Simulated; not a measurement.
# Distances in amorphous ZrO₂

Amorphous ZrO₂ at 5.17 g/cm³. 84 atoms were held at 3400 K for 0.7 ps with the machine-learned potential MACE-MP-0b2 and cooled to 300 K within 2.7 ps, a quench that leaves the atoms little time to order. After that cell and atoms were relaxed with PBE. g(r) compares the number of pairs at each distance with that of a uniform spread of atoms; distances are smeared by 0.07 Å.

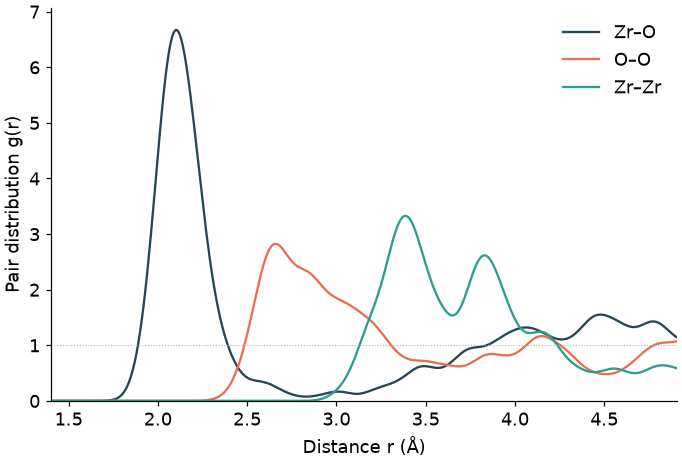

g(r) of Zr–O peaks at 2.1 Å. Counted to 2.8 Å, a Zr atom has 6.4 O neighbours on average. Beyond 4.9 Å, half the width of the box, the cell's own copies would show.

Values given without a source come from calculations.

Run time: 4.8 min on 4 threads of Intel Xeon at 2.60GHz (Ice Lake), shared host (cell relaxation, PBE, ZrO2, 84 atoms, k-mesh 1×1×1, cutoff 420 eV).
